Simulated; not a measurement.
# TlCu3: one candidate structure, part 3 of 3

Where does TlCu3 go from the start given, A15 type (Pm-3n, No. 223)?

DFT PBE, scalar-relativistic, plane waves, PAW. Earlier steps stand in the parts before.

### Step 4. The relaxation (candidate A)

The input, input.yaml:

```yaml
crystal:
  lattice:
    - [4.9758930605, 0.0, 0.0]
    - [0.0, 4.9758930605, 0.0]
    - [0.0, 0.0, 4.9758930605]
  atoms:
    - { symbol: Tl, position: [0.0, 0.0, 0.0] }
    - { symbol: Tl, position: [0.5, 0.5, 0.5] }
    - { symbol: Cu, position: [0.0, 0.5, 0.25] }
    - { symbol: Cu, position: [0.0, 0.5, 0.75] }
    - { symbol: Cu, position: [0.25, 0.0, 0.5] }
    - { symbol: Cu, position: [0.75, 0.0, 0.5] }
    - { symbol: Cu, position: [0.5, 0.75, 0.0] }
    - { symbol: Cu, position: [0.5, 0.25, 0.0] }
basis:
  ecutwfc: 420
kpoints:
  mp_grid: { grid: [8, 8, 8] }
hamiltonian:
  xc: pbe
scf:
  occupations: { method: gaussian, width: 0.1 }
output:
  forces: true
  stress: true
  eigenvalues: true
  write_density: true
  write_potential: true
  elf: true
  volumetric_format: npy
relax:
  adjacent_minimum: "off"
  f_tol: 0.01
  max_steps: 80
  cell: { stress_tol: 0.05 }
```

Run with:

```bash
dft run input.yaml --threads 1 --pin off --max-ram 2560MiB --backend cpu --events-out ev --progress --plain --runs-dir out
```

What it wrote:

```text
Warning: RAYON_NUM_THREADS=1 ignored (pool sized by the plan → 1); use --threads N
Engine: dft, aarch64-unknown-linux-gnu
Pseudopotentials: kind: paw
Pseudopotential: Tl, paw, valence charge 13, recommended cutoff 420 eV (normal), Tl.paw
Pseudopotential: Cu, paw, valence charge 19, recommended cutoff 420 eV (normal), Cu.paw
Functional definition: PBE
  parameter kappa = 0.804
  parameter beta = 0.06672455060314922
  exchange = pbe_x(kappa = kappa, mu = beta*pi^2/3)
  correlation = pbe_c(beta = beta)
Crystal: 8 atoms, lattice volume = 123.201 Å³
Basis set: ecut = 420 eV, 2469 PW (Γ), exchange–correlation on 72×72×72 points (8 copies of the dense FFT grid, shifted against one another)
Bands: 84, of which v1, the nominal top of the filled ones, is band 70 counted from 1 (69 counted from 0)
Symmetry: 48 space group operations
Space group: Pm-3n (ITA 223), of the structure as read, at distance tolerance 5.0e-5 Å
k-points: 35 of 512
Non-local potential: Tl, projectors of the file, l = 0: 2, l = 1: 2, l = 2: 2, l = 3: 1
Non-local potential: Cu, projectors of the file, l = 0: 3, l = 1: 2, l = 2: 3, l = 3: 1
PAW form: soft (Blöchl's): semilocal exchange-correlation on the pseudo side does not see the compensation charge
PAW one-centre angular grid: Tl, 590 points (default); XC on 64 Gauss nodes
PAW one-centre angular grid: Cu, 590 points (default); XC on 64 Gauss nodes
Initial density: superposition of atomic densities (neutral atoms: chi_scale 0, normalization atom), corrected by the library's trained network
Initial wavefunctions: pseudopotential atomic-orbital guess
Functional: x = pbe(κ = 0.804, μ = 0.2195149727645171), c = pbe(β = 0.06672455060314922)
SCF iter   1: F=—  HF=-62637.139161 eV  |F-HF|=—  |Δ(HF+E_count)|=         —  Δρ=1.58e-3  dr2=1.61e-3  ethr=1.77e-3  ⟨swp⟩=5.3  Hψ=9851  notcnv=0  defer=51
preconditioner: auto → Kerker (q_TF=auto, 2.787 Å⁻¹)  [metal: Δε(μ)=0.046 eV  Ē_g=10.386 eV  σ=0.100 eV  W_gap=0.25  n_scr=32 (ndim 8)  ℏωp=32.1 eV  f_vac=0.000  D(μ)=2.39/eV (n_scr^D=18)]
SCF iter   2: F=—  HF=-62637.140248 eV  |F-HF|=—  |Δ(HF+E_count)|=   1.09e-3  Δρ=8.26e-4  dr2=3.95e-4  ethr=1.15e-6  ⟨swp⟩=3.0  Hψ=6377  notcnv=0  defer=60
SCF iter   3: F=—  HF=-62637.140385 eV  |F-HF|=—  |Δ(HF+E_count)|=   1.37e-4  Δρ=2.60e-4  dr2=5.77e-5  ethr=2.82e-7  ⟨swp⟩=2.0  Hψ=3958  notcnv=0  defer=60
SCF iter   4: F=—  HF=-62637.140445 eV  |F-HF|=—  |Δ(HF+E_count)|=   6.00e-5  Δρ=1.20e-4  dr2=1.14e-5  ethr=4.12e-8  ⟨swp⟩=2.0  Hψ=3875  notcnv=0  defer=60
SCF iter   5: F=—  HF=-62637.140445 eV  |F-HF|=—  |Δ(HF+E_count)|=   1.79e-8  Δρ=3.41e-5  dr2=1.65e-6  ethr=8.11e-9  ⟨swp⟩=2.0  Hψ=3704  notcnv=0  defer=60
SCF iter   6: F=—  HF=-62637.140445 eV  |F-HF|=—  |Δ(HF+E_count)|=   4.73e-7  Δρ=1.12e-5  dr2=2.27e-7  ethr=1.18e-9  ⟨swp⟩=2.0  Hψ=3941  notcnv=0  defer=60
SCF iter   7: F=-62637.140445 eV  HF=-62637.140445 eV  |F-HF|=2.20e-8  |Δ(HF+E_count)|=   7.11e-8  Δρ=3.90e-6  dr2=3.07e-8  ethr=7.14e-11  ⟨swp⟩=11.3  Hψ=19938  notcnv=0
SCF 1 converged in 7 iterations: F = -62637.140445 eV  dr2 = 3.07e-8
relax step   1: F+E_penalty+E_count = -62637.14044476 eV  Δ(F+E_penalty+E_count) = +0.000e0 eV  max|allowed force component| = 4.838e-18 eV/Å  Δτ_max = 0.0000 Å  P = -0.340 GPa  Ω = 123.201 Å³  (7 SCF iters, dr2 threshold 1.00e-7 eV, accepted)
Crystal: 8 atoms, lattice volume = 122.741 Å³
Basis set: ecut = 420 eV, 2373 PW (Γ), exchange–correlation on 72×72×72 points (8 copies of the dense FFT grid, shifted against one another)
Initial density: handed on by an earlier stage of this run
Initial wavefunctions: those handed on with the density
iter 1 solved again at ethr=7.36e-7 eV; its pass at ethr=3.10e-3 eV (dr2=1.03e-3 eV) is discarded
SCF iter   1: F=—  HF=-62637.141330 eV  |F-HF|=—  |Δ(HF+E_count)|=         —  Δρ=1.11e-3  dr2=1.04e-3  ethr=7.36e-7  ⟨swp⟩=2.5  Hψ=10411  notcnv=0
preconditioner: auto → Kerker (q_TF=auto, 2.789 Å⁻¹)  [metal: Δε(μ)=0.041 eV  Ē_g=10.409 eV  σ=0.100 eV  W_gap=0.22  n_scr=32 (ndim 8)  ℏωp=32.1 eV  f_vac=0.000  D(μ)=2.40/eV (n_scr^D=18)]
SCF iter   2: F=—  HF=-62637.141174 eV  |F-HF|=—  |Δ(HF+E_count)|=   1.56e-4  Δρ=2.20e-4  dr2=6.28e-5  ethr=7.36e-7  ⟨swp⟩=2.0  Hψ=3823  notcnv=0
SCF iter   3: F=—  HF=-62637.141208 eV  |F-HF|=—  |Δ(HF+E_count)|=   3.39e-5  Δρ=1.68e-4  dr2=3.54e-5  ethr=4.49e-8  ⟨swp⟩=2.0  Hψ=3796  notcnv=0
SCF iter   4: F=—  HF=-62637.141202 eV  |F-HF|=—  |Δ(HF+E_count)|=   5.86e-6  Δρ=4.01e-5  dr2=9.91e-7  ethr=2.53e-8  ⟨swp⟩=2.0  Hψ=3829  notcnv=0
iter 5 did not close the SCF: its close was put off for the readings that it lacked (scf_convergence_deferred on its scf_iter line)
SCF iter   5: F=-62637.141204 eV  HF=-62637.141204 eV  |F-HF|=1.40e-8  |Δ(HF+E_count)|=   1.42e-6  Δρ=7.43e-6  dr2=6.11e-8  ethr=7.08e-10  ⟨swp⟩=2.0  Hψ=5397  notcnv=0
SCF iter   6: F=-62637.141204 eV  HF=-62637.141204 eV  |F-HF|=5.09e-11  |Δ(HF+E_count)|=   1.64e-8  Δρ=1.43e-6  dr2=2.23e-9  ethr=4.36e-11  ⟨swp⟩=5.0  Hψ=15232  notcnv=0
SCF 2 converged in 6 iterations: F = -62637.141204 eV  dr2 = 2.23e-9
relax step   2: F+E_penalty+E_count = -62637.14120360 eV  Δ(F+E_penalty+E_count) = -7.588e-4 eV  max|allowed force component| = 3.556e-17 eV/Å  Δτ_max = 0.0000 Å  P = +0.012 GPa  Ω = 122.741 Å³  energy of the carried Pulay correction = +2.849e-4 eV  (6 SCF iters, dr2 threshold 2.90e-7 eV, accepted)
Initial wavefunctions: pseudopotential atomic-orbital guess (no wavefunctions were taken with the density)
iter 1 solved again at ethr=1.99e-8 eV; its pass at ethr=3.10e-3 eV (dr2=2.78e-5 eV) is discarded
SCF iter   1: F=—  HF=-62637.140868 eV  |F-HF|=—  |Δ(HF+E_count)|=         —  Δρ=8.15e-6  dr2=1.49e-8  ethr=1.99e-8  ⟨swp⟩=3.2  Hψ=17251  notcnv=0
preconditioner: auto → Kerker (q_TF=auto, 2.789 Å⁻¹)  [metal: Δε(μ)=0.041 eV  Ē_g=10.415 eV  σ=0.100 eV  W_gap=0.23  n_scr=32 (ndim 8)  ℏωp=32.1 eV  f_vac=0.000  D(μ)=2.40/eV (n_scr^D=18)]
SCF iter   2: F=—  HF=-62637.140936 eV  |F-HF|=—  |Δ(HF+E_count)|=   6.86e-5  Δρ=7.03e-6  dr2=3.64e-8  ethr=1.07e-11  ⟨swp⟩=2.3  Hψ=5490  notcnv=0
SCF iter   3: F=—  HF=-62637.140936 eV  |F-HF|=—  |Δ(HF+E_count)|=    0.00e0  Δρ=2.40e-6  dr2=4.28e-9  ethr=1.07e-11  ⟨swp⟩=2.5  Hψ=4231  notcnv=0
SCF iter   4: F=—  HF=-62637.140936 eV  |F-HF|=—  |Δ(HF+E_count)|=   1.45e-9  Δρ=3.16e-7  dr2=1.38e-10  ethr=3.06e-12  ⟨swp⟩=2.0  Hψ=4204  notcnv=0
iter 5 did not close the SCF: its close was put off for the readings that it lacked (scf_convergence_deferred on its scf_iter line)
SCF iter   5: F=-62637.140936 eV  HF=-62637.140936 eV  |F-HF|=3.64e-11  |Δ(HF+E_count)|=  1.60e-10  Δρ=1.32e-7  dr2=1.96e-11  ethr=1.00e-12  ⟨swp⟩=1.1  Hψ=2942  notcnv=0
SCF iter   6: F=-62637.140936 eV  HF=-62637.140936 eV  |F-HF|=7.28e-12  |Δ(HF+E_count)|=  2.18e-11  Δρ=3.58e-8  dr2=1.82e-12  ethr=1.00e-12  ⟨swp⟩=4.1  Hψ=11757  notcnv=0
SCF 3 converged in 6 iterations: F = -62637.140936 eV  dr2 = 1.82e-12
relax step   3: F+E_penalty+E_count = -62637.14093642 eV  Δ(F+E_penalty+E_count) = +2.672e-4 eV  max|allowed force component| = 3.006e-17 eV/Å  Δτ_max = 0.0000 Å  P = +0.014 GPa  Ω = 122.741 Å³  stress off target by 1.36e-2 GPa  SCF on the basis re-selected at this cell (its energy is not comparable with the rows above)  (6 SCF iters)
basis re-selected at this cell: Δ(F+E_penalty+E_count) = +2.672e-4 eV, ΔP = +0.002 GPa vs the last step (what re-selecting the basis moved, of the pressure what is left beyond the Pulay correction that the steps carried, after the strain that the cell walked since its last selection, with what the two solves' SCF thresholds leave and, on support functions, any second-order correction that the steps lacked; it is no measure of the basis error at this ecutwfc). This SCF's stress stands 1.36e-2 GPa from its target on what of the cell is left free (relax.cell.stress_tol is 5.00e-2 GPa) and its largest allowed force component is 3.01e-17 eV/Å (relax.f_tol is 1.00e-2 eV/Å): within both
SCF converged after 6 iterations
Free energy (F): -62637.140936 eV
Harris-Foulkes:  -62637.140936 eV  (|F-HF|=7.28e-12)
Internal energy: -62637.128926 eV  (E = F + TS)
E sigma→0 (E₀):  -62637.134931 eV
Entropy (-TS):   -0.012010 eV (-1.501 meV/atom)
Fermi energy:    14.665990 eV
--- Per-component energies (eV) ---
  E_band       = -2266.130662
  E_kinetic    = 2472.468646
  E_local      = -28732.310753  (includes V_loc(G=0)·N_el)
  E_nonlocal   = 3001.105699
  E_hartree    = 12639.699565
  E_xc         = -991.574658
  E_vxc        = -969.132415  (∫ρ·V_xc dr)
  E_paw        = -30339.700747  (= ΣΔE_a)
  E_vpaw       = -3317.662819  (= ΣTr[D̂ρ^β])
  E_aug_tail   = 0.001798  (compensation charges beyond the density's cutoff)
  E_ewald      = -20686.818475
  E_smearing   = -0.012010  (= −TS)
  E_closure    = -0.000000  (closes the sum)
  Σ components = -62637.140936   (vs F -62637.140936, Δ=0.00e0)
--- Forces (eV/Å), atoms counted from 1 ---
  atom   1  Tl     0.00000000    -0.00000000     0.00000000
  atom   2  Tl     0.00000000     0.00000000    -0.00000000
  atom   3  Cu    -0.00000000    -0.00000000    -0.00000000
  atom   4  Cu     0.00000000     0.00000000     0.00000000
  atom   5  Cu    -0.00000000     0.00000000     0.00000000
  atom   6  Cu    -0.00000000    -0.00000000    -0.00000000
  atom   7  Cu     0.00000000     0.00000000     0.00000000
  atom   8  Cu    -0.00000000    -0.00000000    -0.00000000
  max |Σ_I F_I| component: 9.29e-18 eV/Å
--- Stress (GPa, compression-positive) ---
        0.013642       0.000000       0.000000
        0.000000       0.013642       0.000000
        0.000000       0.000000       0.013642
  P = ⅓ Tr σ = 0.0136 GPa (0.136 kbar)
--- Band table (eV; the first three rows and the last of 35) ---
  k-point 0: bands = ["-97.8416", "-97.8409", "-97.8409", "-97.8343", "-97.8343", "-97.8343", "-55.2862", "-55.2862", "-55.2829", "-55.2164", "-55.2164", "-55.2164", "-55.2090", "-55.2090", "-55.2090", "-55.2067", "-55.2067", "-55.2067", "-55.2067", "-55.2067", "-55.2067", "-55.2044", "-55.2044", "-55.2044", "2.8949", "2.8949", "3.0082", "3.0082", "3.0082", "3.0323", "3.0323", "3.1578", "3.1578", "3.1578", "4.4381", "7.7340", "10.6594", "10.6594", "10.7200", "10.7200", "10.7200", "10.9419", "11.0573", "11.0573", "11.0573", "11.2800", "11.2800", "11.2800", "11.4666", "11.8129", "11.8129", "11.8403", "11.8403", "11.8403", "12.2600", "12.2600", "12.2600", "12.4840", "12.4840", "12.6112", "12.6112", "12.6112", "12.6188", "12.6188", "12.6188", "13.5289", "13.6755", "13.6755", "13.6755", "14.2958", "14.2958", "17.5124", "18.4192", "18.4192", "18.4192", "19.0584", "19.0584", "20.2368", "20.2368", "20.2368", "20.5535", "20.5535", "20.5535", "23.4330"]
  k-point 1: bands = ["-97.8416", "-97.8409", "-97.8407", "-97.8346", "-97.8343", "-97.8343", "-55.2861", "-55.2850", "-55.2813", "-55.2163", "-55.2163", "-55.2161", "-55.2106", "-55.2091", "-55.2091", "-55.2084", "-55.2069", "-55.2069", "-55.2066", "-55.2064", "-55.2064", "-55.2046", "-55.2046", "-55.2045", "2.9016", "2.9041", "3.0101", "3.0101", "3.0136", "3.0286", "3.0327", "3.1481", "3.1481", "3.1518", "4.5368", "7.6306", "10.3407", "10.6362", "10.7442", "10.7442", "10.8969", "10.9059", "11.0717", "11.0717", "11.1064", "11.2233", "11.2867", "11.2867", "11.4866", "11.8256", "11.8360", "11.8404", "11.8756", "11.8756", "12.2633", "12.2633", "12.2671", "12.4590", "12.4666", "12.6067", "12.6067", "12.6113", "12.6113", "12.6224", "12.6328", "13.0579", "13.7041", "13.7069", "13.7069", "14.2934", "15.2146", "16.7053", "17.8938", "17.8938", "18.2190", "18.4746", "19.9229", "19.9229", "20.2010", "20.6401", "21.3081", "21.6306", "21.6306", "22.8319"]
  k-point 2: bands = ["-97.8414", "-97.8410", "-97.8400", "-97.8353", "-97.8343", "-97.8343", "-55.2859", "-55.2846", "-55.2735", "-55.2187", "-55.2160", "-55.2160", "-55.2152", "-55.2096", "-55.2092", "-55.2092", "-55.2070", "-55.2070", "-55.2063", "-55.2061", "-55.2061", "-55.2048", "-55.2048", "-55.2048", "2.9199", "2.9287", "3.0165", "3.0165", "3.0175", "3.0290", "3.0300", "3.1227", "3.1227", "3.1348", "4.8317", "7.2672", "9.9757", "10.4545", "10.7923", "10.7923", "11.0524", "11.0824", "11.0824", "11.0975", "11.1402", "11.1764", "11.3641", "11.3641", "11.5425", "11.8184", "11.8376", "11.8591", "11.9083", "11.9083", "12.2650", "12.2788", "12.2788", "12.4117", "12.4294", "12.5903", "12.5903", "12.6344", "12.6344", "12.6433", "12.6443", "12.6545", "13.7021", "13.8004", "13.8004", "14.2293", "15.8247", "16.5169", "16.9191", "16.9191", "17.5312", "18.7414", "20.0820", "20.0820", "20.8985", "21.7231", "22.0553", "23.0291", "23.0399", "23.0399"]
  k-point 34: bands = ["-97.8377", "-97.8377", "-97.8377", "-97.8377", "-97.8377", "-97.8377", "-55.2463", "-55.2463", "-55.2463", "-55.2463", "-55.2463", "-55.2463", "-55.2136", "-55.2136", "-55.2088", "-55.2088", "-55.2088", "-55.2088", "-55.2088", "-55.2088", "-55.2069", "-55.2069", "-55.2069", "-55.2069", "3.0192", "3.0192", "3.0192", "3.0192", "3.0192", "3.0192", "3.0354", "3.0354", "3.0354", "3.0354", "7.2289", "7.2289", "10.1792", "10.1792", "10.1792", "10.1792", "10.1792", "10.1792", "11.5139", "11.5139", "11.5139", "11.5139", "11.5139", "11.5139", "11.8110", "11.8110", "11.8110", "11.8110", "11.8110", "11.8110", "12.0199", "12.0199", "12.0199", "12.0199", "12.3456", "12.3456", "12.3456", "12.3456", "12.3456", "12.3456", "12.8653", "12.8653", "12.8678", "12.8678", "12.8678", "12.8678", "12.8678", "12.8678", "22.8796", "22.8796", "23.5637", "23.5637", "23.5637", "23.5637", "23.5637", "23.5637", "24.1014", "24.1014", "24.1014", "24.1014"]
--- Relaxed structure (2 steps of the walk, 2 accepted, 1 SCFs on fresh bases) ---
  F+E_penalty+E_count = -62637.14093642 eV   max|allowed force component| = 3.006e-17 eV/Å   (the final SCF, on the basis selected at the relaxed cell)
  cell:  # Å, volume = 122.7405 Å³
    - [4.969689988209947, -1.5673258010963833e-38, -4.81482486096809e-35]
    - [-1.5673258010963833e-38, 4.969689988209947, -8.024708101613482e-36]
    - [-4.81482486096809e-35, -8.024708101613482e-36, 4.969689988209947]
  atoms:
    - { symbol: Tl, position: [-2.2678834996425782e-36, 1.6127171553013888e-36, 4.787754054800999e-37] }
    - { symbol: Tl, position: [0.5, 0.5, 0.5] }
    - { symbol: Cu, position: [7.55961166547526e-37, 0.5, 0.25] }
    - { symbol: Cu, position: [6.551663443411904e-37, 0.5, 0.7500000000000001] }
    - { symbol: Cu, position: [0.25, 2.6206653773647577e-36, 0.5] }
    - { symbol: Cu, position: [0.7500000000000001, -6.04768933238021e-37, 0.5] }
    - { symbol: Cu, position: [0.5, 0.7500000000000001, -1.259935277579215e-37] }
    - { symbol: Cu, position: [0.5, 0.25, -3.2758317217059455e-37] }
```

It took 2.2 min on 1 thread of Arm Neoverse N1, shared host; peak memory 0.57 GiB.

Step by step:

| step | energy from step 1 (eV/cell) | largest force component (eV/Å) | pressure (GPa) | volume (Å³) |
| --- | --- | --- | --- | --- |
| 1 | 0.0000 | 0.0000 | -0.34 | 123.20 |
| 2 | -0.0008 | 0.0000 | 0.01 | 122.74 |
| 3 | -0.0005 | 0.0000 | 0.01 | 122.74 |

Step 1 is the start. Step 3 repeats the geometry before it on a plane-wave basis chosen anew for that cell, so its energy need not be comparable with the rows above.

|  | before | after | change |
| --- | --- | --- | --- |
| a (Å) | 4.976 | 4.970 | -0.1 % |
| b (Å) | 4.976 | 4.970 | -0.1 % |
| c (Å) | 4.976 | 4.970 | -0.1 % |
| volume (Å³/atom) | 15.40 | 15.34 | -0.4 % |
| shortest distance (Å) | 2.488 | 2.485 | -0.1 % |
| space group (0.01 Å) | Pm-3n | Pm-3n | same |

The run keeps the 48 symmetry operations of the start, so it could not have lowered the symmetry.

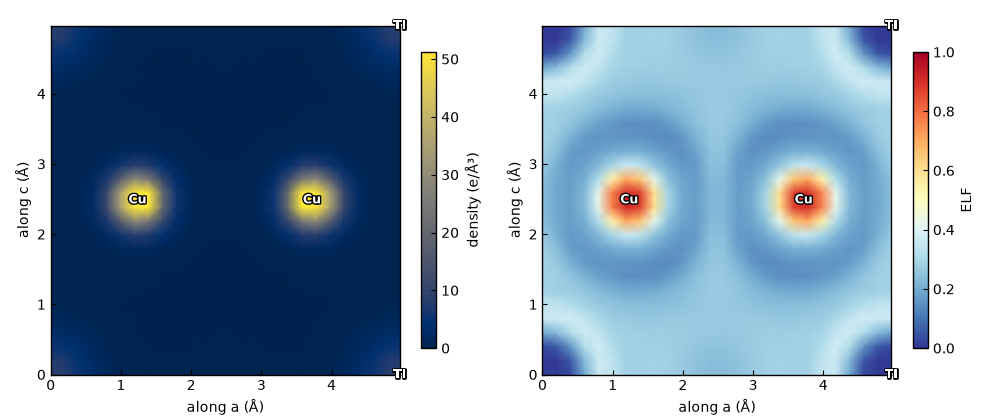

Density (left) and ELF (right) in a lattice plane of the grid's cell (edges 4.97 and 4.97 Å, at 0.000 of the third edge), which holds Tl and Cu. Only atoms in the plane are labelled; the density scale stops at 51.22 e/Å³. Both are smooth fields of the valence electrons: close to the nuclei they are not physical.

### Step 5. Results

This closing draws on all 3 parts.

Formation energies count from the elements, computed with the same settings in runs not shown here.

Rows marked E are candidates relaxed earlier by the same steps.

| candidate | start | space group at the end | atoms | volume (Å³/atom) | energy above the lowest (meV/atom) | gap on the mesh (eV) | formation energy (eV/atom) |
| --- | --- | --- | --- | --- | --- | --- | --- |
| E1 | Ni3Sn (D0_19) type (P6_3/mmc, No. 194) | P6_3/mmc | 8 | 15.22 | 0.0 | 0.00 | +0.202 |
| A | A15 type (Pm-3n, No. 223) | Pm-3n | 8 | 15.34 | 75.2 | 0.00 | +0.277 |

In words: E1 (P6_3/mmc) is lowest, 75 meV/atom under A. The ranking holds among these candidates alone. The lowest formation energy here, +0.20 eV/atom, is positive, so the elements lie lower than the structures tried; another structure of the compound can lie lower. Spin-orbit coupling is left out for Tl.
